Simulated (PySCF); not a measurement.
# FCI/STO-3G (functionals set, moving atoms (1, 2, 4)) run of BH2Cl (SMILES BCl)

Wanted: an energy scan of BH2Cl. Input form: a Python script.

Program for the calculation: PySCF 2.14.0.

**1. The molecule**

BH2Cl has 4 atoms, charge 0, and is taken as a singlet. As SMILES, `BCl`. The coordinates come from a PBE0-D4/def2-TZVP relaxation.

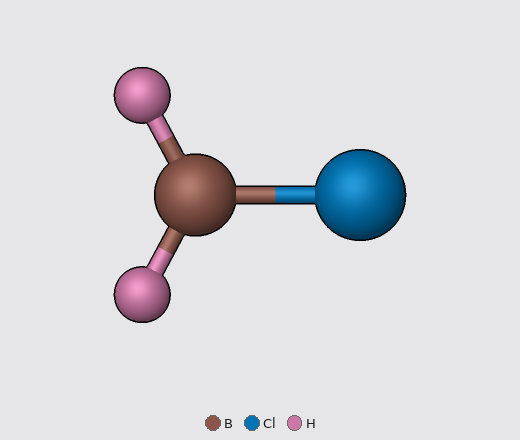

The structure, seen from a chosen angle (boron brown, chlorine blue, hydrogen pink).

**2. An energy scan at FCI/STO-3G (functionals set, moving atoms (1, 2, 4))**

dissociation.py

```python
import numpy as np
from pyscf import cc, dft, gto, mcscf, mp, scf

symbols = ["B", "Cl", "H", "H"]
xyz = np.array([
    [-0.116700, 0.021700, -0.075300],
    [1.365000, -0.395300, 0.721200],
    [-1.106200, -0.559500, 0.240400],
    [-0.086600, 0.872800, -0.906600],
])
i, j, moving = 2, 0, [0, 1, 3]
u = (xyz[j] - xyz[i]) / np.linalg.norm(xyz[j] - xyz[i])
r0 = np.linalg.norm(xyz[j] - xyz[i])
functionals = {"CAM-B3LYP": "camb3lyp", "B3LYP": "b3lyp", "r2SCAN": "r2scan"}

def stable(mf, dm=None):
    for _ in range(4):
        mf.kernel(dm)
        if not mf.converged:
            mf = mf.newton().run(mf.mo_coeff, mf.mo_occ).undo_soscf()
        mo, _, ok, _ = mf.stability(return_status=True)
        if ok:
            break
        dm = mf.make_rdm1(mo, mf.mo_occ)
    return mf

def value(obj):
    return obj.e_tot if obj.converged else float("nan")

def exact(mf):
    ci = mcscf.CASCI(mf, 10, (6, 6))
    ci.fix_spin_(ss=0)
    ci.fcisolver.max_cycle = 200
    return ci.kernel()[0], 0.0

cols = ["RHF", "UHF", "MP2", "CCSD", "CCSD(T)", "UMP2", "UCCSD", "UCCSD(T)", "CAM-B3LYP", "B3LYP", "r2SCAN", "FCI"]
rows, s2, dw = [], [], []
dm_r = None
distances = [1.0117, 1.1307, 1.1902, 1.4282, 1.6663, 1.7853, 2.6779, 2.9755, 4.1657]
for r in distances:
    x = xyz.copy()
    x[moving] += (r - r0) * u
    mol = gto.M(atom=list(zip(symbols, x)), basis="sto-3g", charge=0, spin=0, verbose=0)
    rhf = scf.RHF(mol).set(conv_tol=1e-10, max_cycle=200)
    rhf.kernel(dm_r)
    if not rhf.converged:
        rhf = rhf.newton().run(rhf.mo_coeff, rhf.mo_occ)
    dm_r = rhf.make_rdm1()
    uhf = stable(scf.UHF(mol).set(conv_tol=1e-9, max_cycle=200))
    e = [value(rhf), value(uhf)]
    for ref in (rhf, uhf):
        c = cc.CCSD(ref, frozen=6).set(max_cycle=120).run()
        e += [mp.MP2(ref, frozen=6).run().e_tot, value(c), c.e_tot + c.ccsd_t() if c.converged else float("nan")]
    for xc in functionals.values():
        e.append(value(stable(dft.UKS(mol, xc=xc).set(conv_tol=1e-8, max_cycle=80), uhf.make_rdm1())))
    e_ref, w = exact(rhf)
    rows.append(e + [e_ref])
    s2.append(uhf.spin_square()[0])
    dw.append(w)
    print(f"r = {r:.4f} A  " + "  ".join(f"{k} {v:.6f}" for k, v in zip(cols, rows[-1])) + f"  <S^2>(UHF) {s2[-1]:.3f}", flush=True)
rows = np.array(rows)
print("\nenergies relative to r = 1.1902 A, kcal/mol")
print("r/A    " + "".join(f"{k:>10s}" for k in cols))
for r, row in zip(distances, rows):
    print(f"{r:<7.3f}" + "".join(f"{v:10.2f}" for v in (row - rows[2]) * 627.509474))
print("\nnon-parallelity error against FCI, kcal/mol")
for k, d in zip(cols[:-1], (rows[:, :-1] - rows[:, -1:]).T * 627.509474):
    print(f"{k:>10s} {np.nanmax(d) - np.nanmin(d):10.3f}")
```

Command:

```bash
$ python dissociation.py
```

The program printed:

```text
r = 1.0117 A  RHF -480.110335  UHF -480.110335  MP2 -480.151596  CCSD -480.165309  CCSD(T) -480.166700  UMP2 -480.151596  UCCSD -480.165309  UCCSD(T) -480.166700  CAM-B3LYP -480.882244  B3LYP -480.918462  r2SCAN -480.890424  FCI -480.166973  <S^2>(UHF) 0.000
r = 1.1307 A  RHF -480.128491  UHF -480.128491  MP2 -480.171468  CCSD -480.186118  CCSD(T) -480.187525  UMP2 -480.171468  UCCSD -480.186118  UCCSD(T) -480.187525  CAM-B3LYP -480.900763  B3LYP -480.937240  r2SCAN -480.909372  FCI -480.187804  <S^2>(UHF) 0.000
r = 1.1902 A  RHF -480.128635  UHF -480.128635  MP2 -480.172658  CCSD -480.187918  CCSD(T) -480.189342  UMP2 -480.172658  UCCSD -480.187918  UCCSD(T) -480.189342  CAM-B3LYP -480.901552  B3LYP -480.938225  r2SCAN -480.910400  FCI -480.189626  <S^2>(UHF) 0.000
r = 1.4282 A  RHF -480.095511  UHF -480.095511  MP2 -480.145073  CCSD -480.163904  CCSD(T) -480.165461  UMP2 -480.145073  UCCSD -480.163904  UCCSD(T) -480.165461  CAM-B3LYP -480.873932  B3LYP -480.911911  r2SCAN -480.884067  FCI -480.165794  <S^2>(UHF) 0.000
r = 1.6663 A  RHF -480.036766  UHF -480.036766  MP2 -480.094233  CCSD -480.118955  CCSD(T) -480.120764  UMP2 -480.094233  UCCSD -480.118955  UCCSD(T) -480.120764  CAM-B3LYP -480.824405  B3LYP -480.864614  r2SCAN -480.836698  FCI -480.121197  <S^2>(UHF) 0.000
r = 1.7853 A  RHF -480.004420  UHF -480.004420  MP2 -480.066813  CCSD -480.095535  CCSD(T) -480.097528  UMP2 -480.066813  UCCSD -480.095535  UCCSD(T) -480.097528  CAM-B3LYP -480.797518  B3LYP -480.839178  r2SCAN -480.811308  FCI -480.098033  <S^2>(UHF) 0.000
r = 2.6779 A  RHF -479.800312  UHF -479.944652  MP2 -479.923413  CCSD -479.993495  CCSD(T) -479.998732  UMP2 -479.976853  UCCSD -479.993771  UCCSD(T) -479.996550  CAM-B3LYP -480.684031  B3LYP -480.724284  r2SCAN -480.703655  FCI -479.999112  <S^2>(UHF) 0.960
r = 2.9755 A  RHF -479.757859  UHF -479.942597  MP2 -479.910526  CCSD -479.985242  CCSD(T) -479.992040  UMP2 -479.974496  UCCSD -479.987461  UCCSD(T) -479.989374  CAM-B3LYP -480.678025  B3LYP -480.717579  r2SCAN -480.697120  FCI -479.991672  <S^2>(UHF) 0.988
r = 4.1657 A  RHF -479.677992  UHF -479.941390  MP2 -479.969853  CCSD -479.979439  CCSD(T) -479.990207  UMP2 -479.973120  UCCSD -479.985166  UCCSD(T) -479.986750  CAM-B3LYP -480.674308  B3LYP -480.713552  r2SCAN -480.693052  FCI -479.987140  <S^2>(UHF) 1.002

energies relative to r = 1.1902 A, kcal/mol
r/A           RHF       UHF       MP2      CCSD   CCSD(T)      UMP2     UCCSD  UCCSD(T) CAM-B3LYP     B3LYP    r2SCAN       FCI
1.012       11.48     11.48     13.22     14.19     14.21     13.22     14.19     14.21     12.12     12.40     12.53     14.22
1.131        0.09      0.09      0.75      1.13      1.14      0.75      1.13      1.14      0.50      0.62      0.64      1.14
1.190        0.00      0.00      0.00      0.00      0.00      0.00      0.00      0.00      0.00      0.00      0.00      0.00
1.428       20.79     20.79     17.31     15.07     14.99     17.31     15.07     14.99     17.33     16.51     16.52     14.95
1.666       57.65     57.65     49.21     43.27     43.03     49.21     43.27     43.03     48.41     46.19     46.25     42.94
1.785       77.95     77.95     66.42     57.97     57.61     66.42     57.97     57.61     65.28     62.15     62.18     57.48
2.678      206.03    115.45    156.40    122.00    119.61    122.87    121.83    120.98    136.50    134.25    129.73    119.55
2.975      232.67    116.74    164.49    127.18    123.81    124.35    125.79    125.48    140.27    138.46    133.84    124.22
4.166      282.78    117.50    127.26    130.82    124.96    125.21    127.23    127.13    142.60    140.98    136.39    127.06

non-parallelity error against FCI, kcal/mol
       RHF    158.453
       UHF     30.035
       MP2     41.271
      CCSD      3.788
   CCSD(T)      2.241
      UMP2     10.793
     UCCSD      2.307
  UCCSD(T)      1.437
 CAM-B3LYP     19.046
     B3LYP     16.514
    r2SCAN     11.865
```

Wall time 77 s (1 thread of Intel Xeon 6975P-C (Granite Rapids), shared host); peak memory 0.27 GiB.

Energies in eV from each method's first point:

| distance (Å) | RHF | UHF | MP2 | CCSD | CCSD(T) | UMP2 | UCCSD | UCCSD(T) | CAM-B3LYP | B3LYP | r2SCAN | FCI |
| --- | --- | --- | --- | --- | --- | --- | --- | --- | --- | --- | --- | --- |
| 1.012 | 0.00 | 0.00 | 0.00 | 0.00 | 0.00 | 0.00 | 0.00 | 0.00 | 0.00 | 0.00 | 0.00 | 0.00 |
| 1.131 | -0.49 | -0.49 | -0.54 | -0.57 | -0.57 | -0.54 | -0.57 | -0.57 | -0.50 | -0.51 | -0.52 | -0.57 |
| 1.190 | -0.50 | -0.50 | -0.57 | -0.62 | -0.62 | -0.57 | -0.62 | -0.62 | -0.53 | -0.54 | -0.54 | -0.62 |
| 1.428 | 0.40 | 0.40 | 0.18 | 0.04 | 0.03 | 0.18 | 0.04 | 0.03 | 0.23 | 0.18 | 0.17 | 0.03 |
| 1.666 | 2.00 | 2.00 | 1.56 | 1.26 | 1.25 | 1.56 | 1.26 | 1.25 | 1.57 | 1.47 | 1.46 | 1.25 |
| 1.785 | 2.88 | 2.88 | 2.31 | 1.90 | 1.88 | 2.31 | 1.90 | 1.88 | 2.31 | 2.16 | 2.15 | 1.88 |
| 2.678 | 8.44 | 4.51 | 6.21 | 4.68 | 4.57 | 4.75 | 4.67 | 4.63 | 5.39 | 5.28 | 5.08 | 4.57 |
| 2.975 | 9.59 | 4.56 | 6.56 | 4.90 | 4.75 | 4.82 | 4.84 | 4.83 | 5.56 | 5.47 | 5.26 | 4.77 |
| 4.166 | 11.76 | 4.60 | 4.95 | 5.06 | 4.80 | 4.86 | 4.90 | 4.90 | 5.66 | 5.58 | 5.37 | 4.89 |

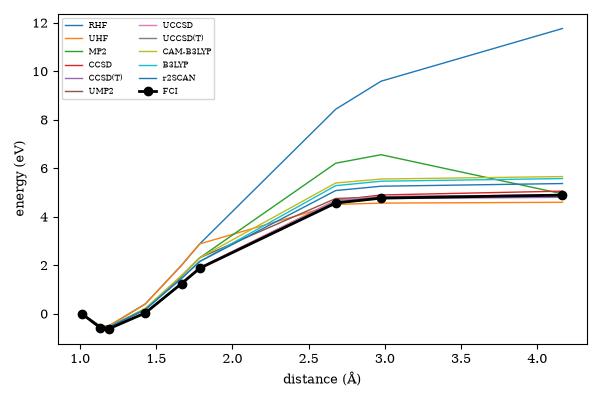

The curves of all methods.
